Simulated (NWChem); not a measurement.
## Run report: CH$_{3}$ClFNSZn, single-point calculation

CH$_{3}$ClFNSZn, computed with BLYP/pcseg-1, RKS, dispersion D3(0) (NWChem 7.3.0).

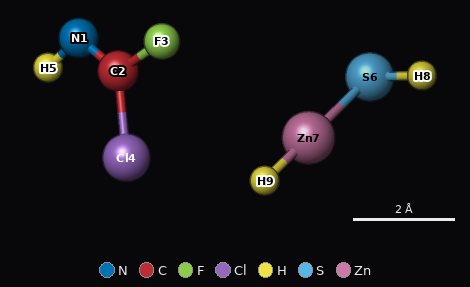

*The input geometry (ball-and-stick view, seen at a tilt; atoms are numbered from 1 in the order of the input). Sticks mark near contacts.*

### Results in brief

| quantity | value |
| --- | --- |
| outcome | converged |
| total energy | −2832.093038 hartree |
| dispersion energy | −0.004319 hartree |
| basis functions | 124 |
| dipole moment | 2.32 D |
| hardware | 1 thread of Intel Xeon @ 2.50GHz (Skylake/Cascade Lake), 16 GiB of memory available, shared host |
| wall time | 50 s |
| peak memory | 0.13 GiB |

### Notes

Further notes kept with the run: grid integrates the density poorly.

### The input
```
start nw
memory stack 880 mb heap 220 mb global 1100 mb

geometry units angstrom noautosym nocenter noautoz
  N      0.311140     0.955220     0.282700
  C      0.127940    -0.259880     0.136800
  F      0.800340    -1.142680     0.840400
  Cl    -0.963460    -1.066980    -0.934900
  H     -0.275960     1.514320    -0.325000
  S      5.024980    -0.903700    -4.768890
  Zn     2.947800    -1.288110    -4.262550
  H      5.404820    -2.147810    -4.427170
  H      1.477970    -1.537380    -3.911850
end

basis spherical bse
  * library pcseg-1
end

dft
  xc becke88 lyp
  disp vdw 3
  grid fine
  convergence energy 1e-08
  iterations 100
  mulliken
  noprint "final vectors analysis"
end

task dft
```

Run as:
```bash
nwchem nw.nw > nw.out
```

### The program's output
```
Northwest Computational Chemistry Package (NWChem) 7.3.0
             --------------------------------------------------------

           Job information
           ---------------

    nwchem branch   = 7.3.0
    use scalapack   = T
    input           = nw.nw
    prefix          = nw.
    data base       = ./nw.db
    status          = startup
    nproc           =        1

           Memory information
           ------------------

    heap     =     28835836 doubles =      220.0 Mbytes
    stack    =    115343361 doubles =      880.0 Mbytes
    global   =    144179200 doubles =     1100.0 Mbytes (distinct from heap & stack)
    total    =    288358397 doubles =     2200.0 Mbytes
    verify   = yes
    hardfail = no

           Directory information
           ---------------------

  0 permanent = .
  0 scratch   = .

                                NWChem Input Module
                                -------------------

 Scaling coordinates for geometry "geometry" by  1.889725989
 (inverse scale =  0.529177249)

                             Geometry "geometry" -> ""
                             -------------------------

 Output coordinates in angstroms (scale by  1.889725989 to convert to a.u.)

  No.       Tag          Charge          X              Y              Z
 ---- ---------------- ---------- -------------- -------------- --------------
    1 N                    7.0000     0.31114000     0.95522000     0.28270000
    2 C                    6.0000     0.12794000    -0.25988000     0.13680000
    3 F                    9.0000     0.80034000    -1.14268000     0.84040000
    4 Cl                  17.0000    -0.96346000    -1.06698000    -0.93490000
    5 H                    1.0000    -0.27596000     1.51432000    -0.32500000
    6 S                   16.0000     5.02498000    -0.90370000    -4.76889000
    7 Zn                  30.0000     2.94780000    -1.28811000    -4.26255000
    8 H                    1.0000     5.40482000    -2.14781000    -4.42717000
    9 H                    1.0000     1.47797000    -1.53738000    -3.91185000

      Atomic Mass
      -----------

      N                 14.003070
      C                 12.000000
      F                 18.998400
      Cl                34.968850
      H                  1.007825
      S                 31.972070
      Zn                63.929100

 Effective nuclear repulsion energy (a.u.)     467.9239581029

            Nuclear Dipole moment (a.u.)
            ----------------------------
        X                 Y               Z
 ---------------- ---------------- ----------------
   319.7612337262  -148.4736733269  -412.6646797699

            XYZ format geometry
            -------------------
     9
 geometry
 N                     0.31114000     0.95522000     0.28270000
 C                     0.12794000    -0.25988000     0.13680000
 F                     0.80034000    -1.14268000     0.84040000
 Cl                   -0.96346000    -1.06698000    -0.93490000
 H                    -0.27596000     1.51432000    -0.32500000
 S                     5.02498000    -0.90370000    -4.76889000
 Zn                    2.94780000    -1.28811000    -4.26255000
 H                     5.40482000    -2.14781000    -4.42717000
 H                     1.47797000    -1.53738000    -3.91185000

 ==============================================================================
                                internuclear distances
 ------------------------------------------------------------------------------
       center one      |      center two      | atomic units |  angstroms
 ------------------------------------------------------------------------------
    2 C                |   1 N                |     2.33847  |     1.23746
    3 F                |   2 C                |     2.48304  |     1.31397
    4 Cl               |   2 C                |     3.26825  |     1.72948
    5 H                |   1 N                |     1.91467  |     1.01320
    7 Zn               |   6 S                |     4.10503  |     2.17229
    8 H                |   6 S                |     2.54157  |     1.34494
    9 H                |   7 Zn               |     2.89414  |     1.53151
 ------------------------------------------------------------------------------
                         number of included internuclear distances:          7
 ==============================================================================

 ==============================================================================
                                 internuclear angles
 ------------------------------------------------------------------------------
        center 1       |       center 2       |       center 3       |  degrees
 ------------------------------------------------------------------------------
    2 C                |   1 N                |   5 H                |   112.66
    1 N                |   2 C                |   3 F                |   121.39
    1 N                |   2 C                |   4 Cl               |   128.66
    3 F                |   2 C                |   4 Cl               |   109.95
    7 Zn               |   6 S                |   8 H                |    92.70
    6 S                |   7 Zn               |   9 H                |   179.13
 ------------------------------------------------------------------------------
                            number of included internuclear angles:          6
 ==============================================================================

 Summary of "ao basis" -> "" (spherical)
 ------------------------------------------------------------------------------
       Tag                 Description            Shells   Functions and Types
 ---------------- ------------------------------  ------  ---------------------
 *                          pcseg-1                   on all atoms

                                 NWChem DFT Module
                                 -----------------

                      Basis "ao basis" -> "ao basis" (spherical)
                      -----
  [basis functions not shown]

 Summary of "ao basis" -> "ao basis" (spherical)
 ------------------------------------------------------------------------------
       Tag                 Description            Shells   Functions and Types
 ---------------- ------------------------------  ------  ---------------------
 N                          pcseg-1                  6       14   3s2p1d
 C                          pcseg-1                  6       14   3s2p1d
 F                          pcseg-1                  6       14   3s2p1d
 Cl                         pcseg-1                  8       18   4s3p1d
 H                          pcseg-1                  3        5   2s1p
 S                          pcseg-1                  8       18   4s3p1d
 Zn                         pcseg-1                 11       31   5s3p2d1f

 Summary of "ao basis" -> "ao basis" (spherical)
 ------------------------------------------------------------------------------
       Tag                 Description            Shells   Functions and Types
 ---------------- ------------------------------  ------  ---------------------
 N                          pcseg-1                  6       14   3s2p1d
 C                          pcseg-1                  6       14   3s2p1d
 F                          pcseg-1                  6       14   3s2p1d
 Cl                         pcseg-1                  8       18   4s3p1d
 H                          pcseg-1                  3        5   2s1p
 S                          pcseg-1                  8       18   4s3p1d
 Zn                         pcseg-1                 11       31   5s3p2d1f

  Caching 1-el integrals
  itol2e modified to match energy
  convergence criterion.
  tol_rho modified to match energy
  convergence criterion.

            General Information
            -------------------
          SCF calculation type: DFT
          Wavefunction type:  closed shell.
          No. of atoms     :     9
          No. of electrons :    88
           Alpha electrons :    44
            Beta electrons :    44
          Charge           :     0
          Spin multiplicity:     1
          Use of symmetry is: off; symmetry adaption is: off
          Maximum number of iterations: 100
          AO basis - number of functions:   124
                     number of shells:    54
          Convergence on energy requested:  1.00D-08
          Convergence on density requested:  1.00D-05
          Convergence on gradient requested:  5.00D-04

              XC Information
              --------------
                    Becke 1988 Exchange Functional  1.000
              Lee-Yang-Parr Correlation Functional  1.000

             Grid Information
             ----------------
          Grid used for XC integration:  fine
          Radial quadrature: Mura-Knowles
          Angular quadrature: Lebedev.
          Tag              B.-S. Rad. Rad. Pts. Rad. Cut. Ang. Pts.
          ---              ---------- --------- --------- ---------
          N                   0.65       70          16.0       590
          C                   0.70       70          16.0       590
          F                   0.50       70          16.0       590
          Cl                  1.00      123          16.0       770
          H                   0.35       60          16.0       590
          S                   1.00      123          16.0       770
          Zn                  1.35      140          14.0       974
          Grid pruning is: on
          Number of quadrature shells:   776
          Spatial weights used:  Erf1

          Convergence Information
          -----------------------
          Convergence aids based upon iterative change in
          total energy or number of iterations.
          Levelshifting, if invoked, occurs when the
          HOMO/LUMO gap drops below (HL_TOL):  1.00D-02
          DIIS, if invoked, will attempt to extrapolate
          using up to (NFOCK): 10 stored Fock matrices.

                    Damping( 0%)  Levelshifting(0.5)       DIIS
                  --------------- ------------------- ---------------
          dE  on:    start            ASAP                start
          dE off:    2 iters        100 iters           100 iters

      Screening Tolerance Information
      -------------------------------
          Density screening/tol_rho:  1.00D-11
          AO Gaussian exp screening on grid/accAOfunc:  18
          CD Gaussian exp screening on grid/accCDfunc:  20
          XC Gaussian exp screening on grid/accXCfunc:  20
          Schwarz screening/accCoul:  1.00D-09

      Dispersion Parameters
      ---------------------

             DFT-D3 Model
          s6 scale factor  :        1.000000000000
          s8 scale factor  :        1.682000000000
          sr6 scale factor :        1.094000000000
          sr8 scale factor :        1.000000000000
              vdW contrib  :       -0.004318886246

      Superposition of Atomic Density Guess
      -------------------------------------

 Sum of atomic energies:       -2827.22922887

      Non-variational initial energy
      ------------------------------

 Total energy =   -2829.082636
 1-e energy   =   -4867.258603
 2-e energy   =    1570.252009
 HOMO         =      -0.331547
 LUMO         =       0.021430

   Time after variat. SCF:      1.6

     ---------------------------------------------
      Total Density - Mulliken Population Analysis
     ---------------------------------------------

    Atom       Charge   Shell Charges
 -----------   ------   -------------------------------------------------------
    1 N    7     7.81   2.00  0.90  0.73  2.61  1.55  0.02
    2 C    6     4.87   2.00  0.71  0.30  1.37  0.38  0.11
    3 F    9     9.39   2.00  0.96  0.95  3.51  1.97  0.01
    4 Cl  17    17.20   2.00  2.00  1.22  0.71  5.99  3.84  1.41  0.02
    5 H    1     0.72   0.61  0.07  0.04
    6 S   16    16.75   2.00  2.00  1.19  0.66  5.99  3.44  1.45  0.02
    7 Zn  30    29.29   2.00  2.00  2.00  0.64  0.35  6.00  5.99  0.32  8.97  1.02  0.00
    8 H    1     0.76   0.59  0.15  0.02
    9 H    1     1.20   0.67  0.52  0.00
   Time prior to 1st pass:      1.6

 Grid_pts file          = ./nw.gridpts.0
 Record size in doubles =  12289        No. of grid_pts per rec  =   3070
 Max. records in memory =    272        Max. recs in file   = *********

 Grid integrated density:      88.000031322823
 Requested integration accuracy:   0.10E-06

           Memory utilization after 1st SCF pass:
           Heap Space remaining (MW):        0.00                 875
          Stack Space remaining (MW):      115.34           115342492

   convergence    iter        energy       DeltaE   RMS-Dens  Diis-err    time
 ---------------- ----- ----------------- --------- --------- ---------  ------
 d= 0,ls=0.0,diis     1  -2831.8960365044 -3.30D+03  1.93D-02  1.63D+00     5.8
 Grid integrated density:      88.000044912826
 Requested integration accuracy:   0.10E-06
 d= 0,ls=0.0,diis     2  -2831.2023889030  6.94D-01  1.47D-02  7.97D+00     9.6
 Grid integrated density:      88.000036529800
 Requested integration accuracy:   0.10E-06
 d= 0,ls=0.0,diis     3  -2832.0537793042 -8.51D-01  5.08D-03  3.22D-01    13.3
 Grid integrated density:      88.000034292746
 Requested integration accuracy:   0.10E-06
 d= 0,ls=0.0,diis     4  -2832.0738699545 -2.01D-02  2.14D-03  1.74D-01    17.1
 Grid integrated density:      88.000035069001
 Requested integration accuracy:   0.10E-06
 d= 0,ls=0.0,diis     5  -2832.0925919815 -1.87D-02  3.91D-04  4.71D-03    21.1
 Grid integrated density:      88.000035378315
 Requested integration accuracy:   0.10E-06
  Resetting Diis
 d= 0,ls=0.0,diis     6  -2832.0929714041 -3.79D-04  1.82D-04  5.57D-04    25.2
 Grid integrated density:      88.000035199464
 Requested integration accuracy:   0.10E-06
 d= 0,ls=0.0,diis     7  -2832.0930343005 -6.29D-05  1.04D-04  2.91D-05    29.3
 Grid integrated density:      88.000035226712
 Requested integration accuracy:   0.10E-06
 d= 0,ls=0.0,diis     8  -2832.0930277786  6.52D-06  6.60D-05  8.26D-05    33.4
 Grid integrated density:      88.000035210179
 Requested integration accuracy:   0.10E-06
 d= 0,ls=0.0,diis     9  -2832.0930381891 -1.04D-05  9.56D-06  2.40D-06    37.4
 Grid integrated density:      88.000035209137
 Requested integration accuracy:   0.10E-06
 d= 0,ls=0.0,diis    10  -2832.0930384305 -2.41D-07  3.11D-06  3.62D-07    41.5
 Grid integrated density:      88.000035209966
 Requested integration accuracy:   0.10E-06
 d= 0,ls=0.0,diis    11  -2832.0930384703 -3.98D-08  6.56D-07  9.95D-09    45.5
 Grid integrated density:      88.000035210173
 Requested integration accuracy:   0.10E-06
 d= 0,ls=0.0,diis    12  -2832.0930384713 -1.01D-09  2.11D-07  9.74D-10    49.6

         Total DFT energy =    -2832.093038471264
      One electron energy =    -4865.743030111665
           Coulomb energy =     1714.702918352762
    Exchange-Corr. energy =     -148.972565928982
 Nuclear repulsion energy =      467.923958102867

    Dispersion correction =       -0.004318886246

 Numeric. integr. density =       88.000035210173

     Total iterative time =     48.0s

     ---------------------------------------------
      Total Density - Mulliken Population Analysis
     ---------------------------------------------

    Atom       Charge   Shell Charges
 -----------   ------   -------------------------------------------------------
    1 N    7     7.23   1.99  0.87  0.68  2.45  1.21  0.03
    2 C    6     5.70   1.99  0.78  0.27  2.02  0.52  0.12
    3 F    9     9.18   2.00  0.96  0.96  3.44  1.82  0.01
    4 Cl  17    17.06   2.00  1.99  1.29  0.66  5.98  3.83  1.26  0.04
    5 H    1     0.83   0.74  0.06  0.04
    6 S   16    16.36   2.00  1.99  1.25  0.61  5.98  3.24  1.25  0.04
    7 Zn  30    29.57   2.00  2.00  2.00  0.90  0.19  6.00  6.00  0.52  8.85  1.12  0.00
    8 H    1     0.91   0.73  0.16  0.02
    9 H    1     1.17   0.71  0.46  0.01

     -------------------------------------------
      Total Density - Lowdin Population Analysis
     -------------------------------------------

    Atom       Charge   Shell Charges
 -----------   ------   -------------------------------------------------------
    1 N    7     7.16   1.99  0.73  0.55  2.29  1.54  0.06
    2 C    6     6.01   1.98  0.57  0.34  1.84  1.00  0.27
    3 F    9     9.03   1.99  0.93  0.80  3.31  1.97  0.02
    4 Cl  17    16.93   2.00  1.96  1.06  0.75  5.91  3.55  1.64  0.05
    5 H    1     0.88   0.60  0.18  0.09
    6 S   16    16.30   2.00  1.95  1.02  0.70  5.90  2.97  1.71  0.05
    7 Zn  30    29.54   2.00  2.00  1.93  0.68  0.34  5.99  5.87  0.73  8.65  1.35  0.00
    8 H    1     0.97   0.64  0.27  0.06
    9 H    1     1.19   0.64  0.53  0.01

 center of mass
 --------------
 x =   3.62505943 y =  -1.71328111 z =  -4.69888406

 moments of inertia (a.u.)
 ------------------
        3342.051051738711         245.957406455105        2500.675378526340
         245.957406455105        5876.539121981153        -430.828912157759
        2500.675378526340        -430.828912157759        3053.596960761254

     Multipole analysis of the density
     ---------------------------------

     L   x y z        total         alpha         beta         nuclear
     -   - - -        -----         -----         ----         -------
     0   0 0 0     -0.000000    -44.000000    -44.000000     88.000000

     1   1 0 0     -0.836173   -160.298703   -160.298703    319.761234
     1   0 1 0     -0.275966     74.098854     74.098854   -148.473673
     1   0 0 1     -0.247404    206.208638    206.208638   -412.664680

     2   2 0 0    -52.104652  -1308.932649  -1308.932649   2565.760646
     2   1 1 0     -5.318229    336.132209    336.132209   -677.582648
     2   1 0 1      5.467136   1373.852290   1373.852290  -2742.237444
     2   0 2 0    -39.794924   -216.325244   -216.325244    392.855565
     2   0 1 1      1.774444   -461.022685   -461.022685    923.819813
     2   0 0 2    -47.651340  -1748.385135  -1748.385135   3449.118930

 Task  times  cpu:       49.6s     wall:       49.6s
 Total times  cpu:       49.7s     wall:       49.7s
```

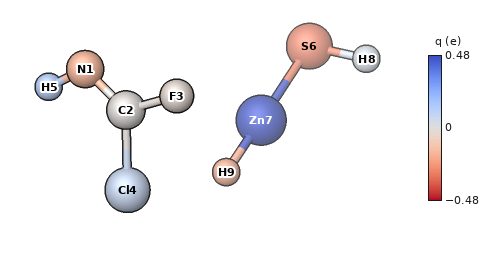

*Löwdin charges, as the colour of each atom (ball-and-stick view, seen at a tilt; atoms are numbered from 1 in the order of the input).*

By element: N −0.16, C −0.01, F −0.03, Cl +0.07, H −0.19 to +0.12, S −0.30 and Zn +0.46 e.
